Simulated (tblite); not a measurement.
**C2H7AlFN (SMILES [CH3][Al]([NH2])[CH2]F) at GFN2-xTB**

Aim: the vertical ionisation energy of C2H7AlFN at GFN2-xTB, from 2 runs. Input form: a Python script.

Program for the calculation: tblite 0.8.0.

9 further runs of the same task are left out: 9 set aside as unsound or not needed.

**1. Starting point**

The species is C2H7AlFN (12 atoms), meant as a singlet with charge 0. SMILES: `[CH3][Al]([NH2])[CH2]F`. Geometry: a rough force-field guess. This is one conformer, not always the lowest.

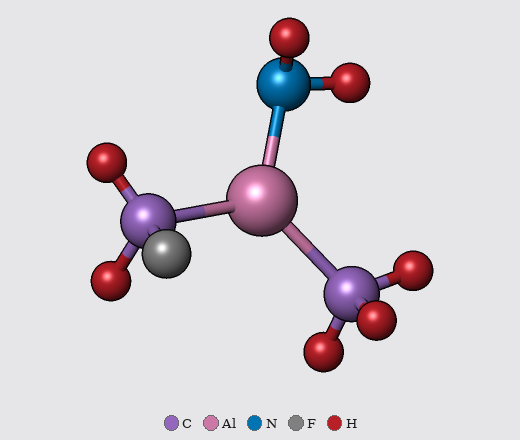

The structure, seen from a chosen angle (carbon purple, aluminium pink, nitrogen blue, fluorine grey, hydrogen red).

**2. Energy and one-electron properties at GFN2-xTB**

Contents of start.xyz:

```xyz
12

C     -1.184700     0.911000     0.993000
Al     0.170900    -0.158200     0.117900
N      1.783400    -0.497300     1.019100
C     -0.053100    -0.891900    -1.704300
F     -0.334200     0.123900    -2.610600
H     -0.885200     1.297200     1.981600
H     -1.409700     1.848800     0.355800
H     -2.122800     0.374900     1.080800
H      2.579700    -0.050700     0.502400
H      1.778700     0.029300     1.957400
H     -1.028000    -1.563300    -1.663600
H      0.782100    -1.478800    -1.995500
```

Contents of calc.py:

```python
import json
import numpy as np
from tblite.interface import Calculator
from tblite.interface import symbols_to_numbers

symbols = list(map(str, np.loadtxt("start.xyz", skiprows=2, usecols=0, dtype=str, ndmin=1)))
numbers = np.array(symbols_to_numbers(symbols))
positions = np.loadtxt("start.xyz", skiprows=2, usecols=(1, 2, 3), ndmin=2) / 0.5291772

calculator = Calculator("GFN2-xTB", numbers, positions, charge=0, uhf=0)
calculator.add("bond-orders")
calculator.add("molecular-multipoles")
sp = calculator.singlepoint()

thr = 0.2
print(f"total energy: {sp.get('energy') * 2625.4996:.8f} kJ/mol")
eps = np.atleast_2d(sp.get("orbital-energies")) * 27.211386
occ = np.atleast_2d(sp.get("orbital-occupations"))
filled = occ.sum(axis=0) if eps.shape[0] == 1 else occ[0]
homo = np.nonzero(filled > 0.5)[0].max()
print("  MO   occupation   energy/eV")
for i in range(max(0, homo - 4), min(eps.shape[1], homo + 5)):
    print(f"{i + 1:4d} {filled[i]:10.4f} {eps[0, i]:12.4f}")
mu = sp.get("dipole") * 2.541746
print(f"dipole: {np.linalg.norm(mu):.4f} D, components " + " ".join(f"{c:.4f}" for c in mu))
q = sp.get("charges")
print("atom     charge    atomic energy/Eh")
for i, (s, e) in enumerate(zip(symbols, sp.get("energies"))):
    print(f"{s:<2}{i + 1:<3} {q[i]:9.4f} {e:14.6f}")
bo = sp.get("bond-orders")
bo = bo[..., 0] if bo.ndim == 3 else bo
print("Bond orders above {}:".format(thr))
for i in range(len(symbols)):
    for k in range(i):
        if bo[i, k] > thr:
            print(f"  {symbols[k]}{k + 1}-{symbols[i]}{i + 1}  {bo[i, k]:.3f}")
print("traceless quadrupole (xx xy yy xz yz zz, e bohr^2):", np.round(sp.get("quadrupole"), 4))
out = {k: np.asarray(sp.get(k)).tolist() for k in ("energy", "gradient", "charges", "dipole", "orbital-energies", "orbital-occupations", "bond-orders", "energies", "quadrupole")}
out.update(symbols=symbols, positions=(positions * 0.529177210903).tolist())
json.dump(out, open("results.json", "w"))
```

Launch:

```
$ python calc.py
```

Standard output:

```text
------------------------------------------------------------
  cycle        total energy    energy error   density error
------------------------------------------------------------
      1     -16.30004397596  -1.6435647E+01   3.6713616E-01
      2     -16.50242708221  -2.0238311E-01   3.8118451E-01
      3     -16.52360251855  -2.1175436E-02   2.8637318E-01
      4     -16.51647116599   7.1313526E-03   6.8547996E-02
      5     -16.53115008174  -1.4678916E-02   1.8647588E-02
      6     -16.53130960557  -1.5952383E-04   9.7896220E-03
      7     -16.53146996375  -1.6035818E-04   2.8320565E-03
      8     -16.53147874574  -8.7819805E-06   1.5433691E-03
      9     -16.53147746394   1.2817971E-06   9.4505630E-04
     10     -16.53147957582  -2.1118841E-06   2.6273379E-04
     11     -16.53147961434  -3.8514372E-08   6.9801629E-05
     12     -16.53147961570  -1.3590729E-09   2.0693388E-05
     13     -16.53147961640  -7.0165740E-10   4.1796963E-06
------------------------------------------------------------

 total:                                   0.005 sec
total energy: -43403.39312026 kJ/mol
  MO   occupation   energy/eV
  11     2.0000     -12.4387
  12     2.0000     -11.9628
  13     2.0000     -11.3712
  14     2.0000     -10.2112
  15     2.0000     -10.1259
  16     0.0000      -5.9353
  17     0.0000      -4.4678
  18     0.0000      -2.3560
  19     0.0000      -1.3929
dipole: 1.9317 D, components 0.0182 0.1730 1.9238
atom     charge    atomic energy/Eh
C 1     -0.2094      -2.140808
Al2      0.2943      -1.188534
N 3     -0.4231      -2.970753
C 4     -0.0007      -2.109076
F 5     -0.2604      -4.783229
H 6      0.0569      -0.486723
H 7      0.0527      -0.484675
H 8      0.0617      -0.485371
H 9      0.1583      -0.461130
H 10     0.1536      -0.461118
H 11     0.0439      -0.481077
H 12     0.0724      -0.478985
Bond orders above 0.2:
  C1-Al2  1.037
  Al2-N3  1.198
  Al2-C4  0.921
  C4-F5  0.910
  C1-H6  0.925
  C1-H7  0.916
  C1-H8  0.921
  N3-H9  0.912
  N3-H10  0.915
  C4-H11  0.905
  C4-H12  0.922
traceless quadrupole (xx xy yy xz yz zz, e bohr^2): [ 2.8044  7.1696  2.726  -4.9877 11.7852 -5.5303]
```

Wall time 0.18 s (1 thread of Arm Neoverse V1, shared host).

Atomic charges (e):

```tsv
atom	Mulliken
C1	-0.209
Al2	+0.294
N3	-0.423
C4	-0.001
F5	-0.260
H6	+0.057
H7	+0.053
H8	+0.062
H9	+0.158
H10	+0.154
H11	+0.044
H12	+0.072
```

**3. The doublet cation at the same level**

Contents of molecule.xyz:

```xyz
12

C     -1.184700     0.911000     0.993000
Al     0.170900    -0.158200     0.117900
N      1.783400    -0.497300     1.019100
C     -0.053100    -0.891900    -1.704300
F     -0.334200     0.123900    -2.610600
H     -0.885200     1.297200     1.981600
H     -1.409700     1.848800     0.355800
H     -2.122800     0.374900     1.080800
H      2.579700    -0.050700     0.502400
H      1.778700     0.029300     1.957400
H     -1.028000    -1.563300    -1.663600
H      0.782100    -1.478800    -1.995500
```

Contents of job.py:

```python
import json
import numpy as np
from tblite.interface import Calculator
from tblite.interface import symbols_to_numbers

symbols = list(map(str, np.loadtxt("molecule.xyz", skiprows=2, usecols=0, dtype=str, ndmin=1)))
numbers = np.array(symbols_to_numbers(symbols))
positions = np.loadtxt("molecule.xyz", skiprows=2, usecols=(1, 2, 3), ndmin=2) / 0.5291772

def energy(solvent=None):
    calc = Calculator("GFN2-xTB", numbers, positions, charge=1, uhf=1)
    calc.set("verbosity", 0)
    if solvent:
        calc.add("alpb-solvation", solvent)
    return calc.singlepoint()

sp = energy()
solvents = ["benzene", "aniline", "hexadecane", "furane", "methanol", "nitromethane", "ch2cl2", "woctanol"]
runs = [energy(s) for s in solvents]
print(f"gas phase: E = {sp.get('energy'):.8f} Eh, dipole {np.linalg.norm(sp.get('dipole')) * 2.541746:.3f} D")
print("solvent          dG(solv)/kJ/mol   dipole/D")
for s, x in zip(solvents, runs):
    print(f"{s:<14} {(x.get('energy') - sp.get('energy')) * 2625.4996:12.4f} {np.linalg.norm(x.get('dipole')) * 2.541746:12.3f}")
out = {k: np.asarray(sp.get(k)).tolist() for k in ("energy", "gradient", "charges", "dipole", "orbital-energies", "orbital-occupations")}
out.update(symbols=symbols, positions=(positions * 0.529177210903).tolist(), state_energies=[float(x.get("energy")) for x in runs], state_dipoles=[float(np.linalg.norm(x.get("dipole"))) for x in runs])
json.dump(out, open("results.json", "w"))
```

Launch:

```
$ python job.py
```

Standard output:

```text
gas phase: E = -16.04987757 Eh, dipole 1.479 D
solvent          dG(solv)/kJ/mol   dipole/D
benzene           -188.0599        2.003
aniline           -204.9941        2.041
hexadecane        -120.2040        1.784
furane            -173.3406        1.989
methanol          -232.9244        2.345
nitromethane      -200.6731        2.099
ch2cl2            -204.7555        2.098
woctanol          -219.7701        2.232
```

Run time: 0.2 s. Hardware: 1 thread of Arm Neoverse V1, shared host.

Atomic charges (e):

```tsv
atom	Mulliken
C1	-0.180
Al2	+0.393
N3	-0.325
C4	+0.033
F5	-0.140
H6	+0.146
H7	+0.147
H8	+0.150
H9	+0.231
H10	+0.231
H11	+0.150
H12	+0.165
```

**4. Outcome**

Level: GFN2-xTB.

| quantity | value |
| --- | --- |
| singlet C2H7AlFN: total energy | -16.53148 Eh |
| singlet C2H7AlFN: dipole moment | 1.93 D |
| singlet C2H7AlFN: HOMO energy | -10.13 eV |
| singlet C2H7AlFN: LUMO energy | -5.94 eV |
| singlet C2H7AlFN: HOMO–LUMO gap | 4.19 eV |
| singlet C2H7AlFN: largest force on an atom | 2.584 eV/Å |
| doublet cation: total energy | -16.04988 Eh |
| doublet cation: HOMO energy (as the program lists it) | -16.08 eV |
| doublet cation: LUMO energy (as the program lists it) | -11.55 eV |
| doublet cation: largest force on an atom | 2.950 eV/Å |
| vertical ionisation energy (to the doublet cation) | 13.105 eV |

**Reading.** The vertical ionisation energy comes to 13.11 eV (302 kcal/mol). The largest force (singlet C2H7AlFN) is 2.58 eV/Å: the shape isn't a stationary point for this species at this level. No empirical shift is applied, and without it xTB methods put this difference several eV too high. Mulliken charges (singlet C2H7AlFN) run from -0.42 on N3 to +0.29 on Al2.
